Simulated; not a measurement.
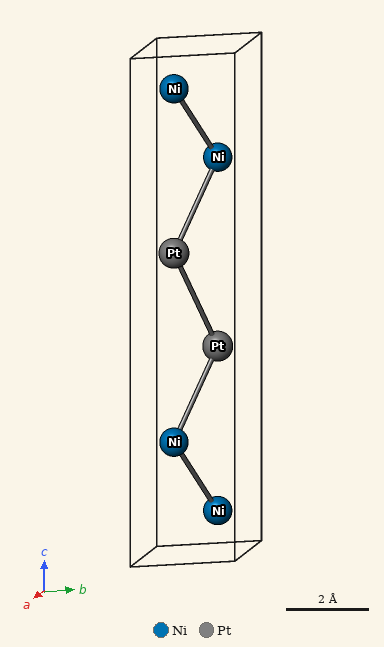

This ball-and-stick model is shown slightly off an axis. The wireframe shows the conventional unit cell. Cell: a = 2.66 Å, b = 2.66 Å, c = 12.65 Å, α = 90.00°, β = 90.00°, γ = 120.00°.

The structure comes from a structure type filled with these elements by a generator (whether the compound takes this form wasn't checked). Earlier steps of the study may have refined or changed the cell and positions. It was the input of a calculation with the program.

Question: Caption:

Answer: Its composition is Ni2Pt. Symmetry: P-3m1 (No. 164), primitive hexagonal lattice. One cell contains 4 Ni, 2 Pt, 6 atoms in all. Neighbours within bonding distance: Ni 12 and Pt 12.

Method used: DFT PBE, scalar-relativistic, plane waves, PAW. It ran with a plane-wave cutoff of 420 eV, 18×18×4 k-points, Gaussian smearing of 0.1 eV, collinear spins.

Question: Which atoms carry magnetic moments in this run, and how do they order?

Answer: The state reached is ferromagnetic. Sizes: Ni 0.8 μB; net moment 3.4 μB in the run's cell of 6 atoms.

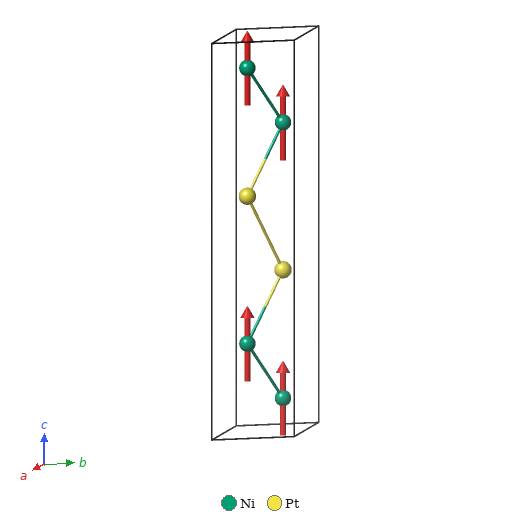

Site moments above 0.25 μB as arrows, small induced ones on non-metal atoms left out (red along the largest or up, blue against, purple across). The run's cell of 6 atoms is drawn.

Question: What does the calculation say: metal or gapped?

Answer: A metal: bands cross the Fermi level.

Question: List the Bader charges.

Answer: Ni +0.01 to +0.16 e; Pt -0.16 e.

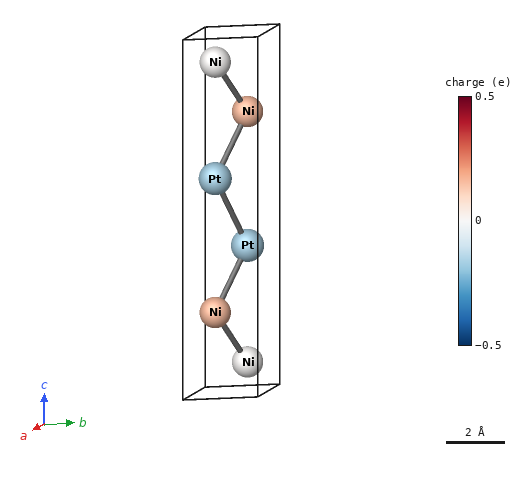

The atoms coloured by those charges. The run's cell of 6 atoms is drawn.

Question: Has the structure come to rest?

Answer: Yes. All forces vanish to within 0.01 eV/Å. The pressure is 0.0 GPa, close to zero.

Run time: the run behind this (6 atoms in its input, 2 SCF iterations) took 74 s on 4 threads of Intel Xeon at 2.7 GHz, with a peak memory of 1.3 GiB. The command was `dft run input.yaml --threads 4 --pin off --max-ram 8192MiB --backend cpu --events-out ev --progress --plain --runs-dir out`. The host was shared with other jobs. The program was a development build.
